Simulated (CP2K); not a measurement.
# Dicyanamide: bond lengths and angles

Dicyanamide (C₂N₃, charge −1), its geometry optimised with PBE in CP2K.

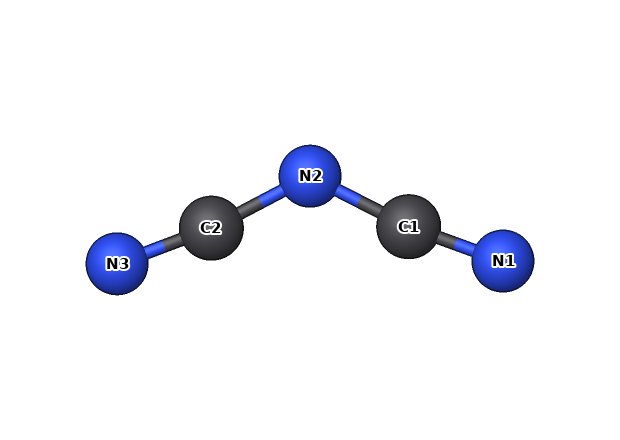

All atoms lie in one plane, to within 0.01 Å. Among the bonds the shortest is an N–C bond with 1.186 Å, the longest an N–C bond with 1.313 Å.

| bond | length (Å) |
| --- | --- |
| N1–C1 | 1.186 |
| C1–N2 | 1.312 |
| N2–C2 | 1.313 |
| C2–N3 | 1.186 |

| angle | degrees |
| --- | --- |
| N1–C1–N2 | 172.9 |
| C1–N2–C2 | 124.8 |
| N2–C2–N3 | 172.9 |

Cost of the run (CP2K, relaxation, PBE, C2N3, 5 atoms, charge -1, basis TZV2P-MOLOPT): 9.1 min of wall time on 2 threads of Arm Neoverse V1, shared host.
